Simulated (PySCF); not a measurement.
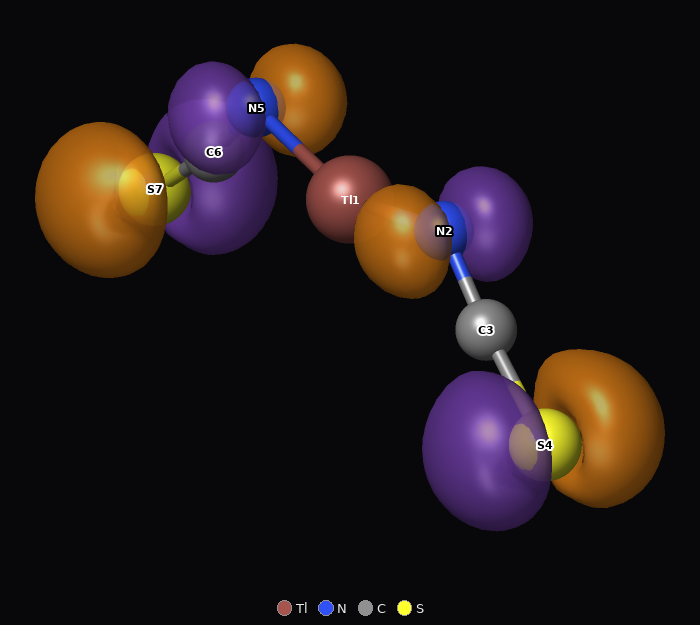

*C2N2S2Tl (charge +1). One frontier orbital at ±0.15 Å⁻³ᐟ² (orange and purple are the two phases), seen at an oblique angle.*

Core potentials replace the inner electrons of Tl.

Theory: RKS PBE0, Tl def2-SVP with ECP60, N def2-SVP, C def2-SVP, S def2-SVP; non-relativistic Hamiltonian with scalar-relativistic core potentials where named; density fitting (PySCF 2.14.0).

```json
{"atom": "Tl", "x (Å)": "0.0000", "y (Å)": "0.0000", "z (Å)": "1.0619"}
{"atom": "N", "x (Å)": "2.0189", "y (Å)": "0.0000", "z (Å)": "1.4166"}
{"atom": "C", "x (Å)": "2.9223", "y (Å)": "0.0000", "z (Å)": "0.5804"}
{"atom": "S", "x (Å)": "4.1892", "y (Å)": "0.0000", "z (Å)": "-0.3131"}
{"atom": "N", "x (Å)": "-2.0189", "y (Å)": "0.0000", "z (Å)": "1.4166"}
{"atom": "C", "x (Å)": "-2.9223", "y (Å)": "0.0000", "z (Å)": "0.5804"}
{"atom": "S", "x (Å)": "-4.1892", "y (Å)": "0.0000", "z (Å)": "-0.3131"}
```

**Which orbital is it: HOMO or LUMO?**

The HOMO, at −12.08 eV. By Hirshfeld shares it lies mainly on S4 (about 30 %), S7 (about 30 %), N5 (about 15 %) and N2 (about 15 %); it changes sign across the molecular plane (π type).

Timing: the PySCF run behind this (7 atoms in its input) took 20 s of wall time on 2 threads of Arm Neoverse V2. The host was shared with other jobs, which can slow a run.
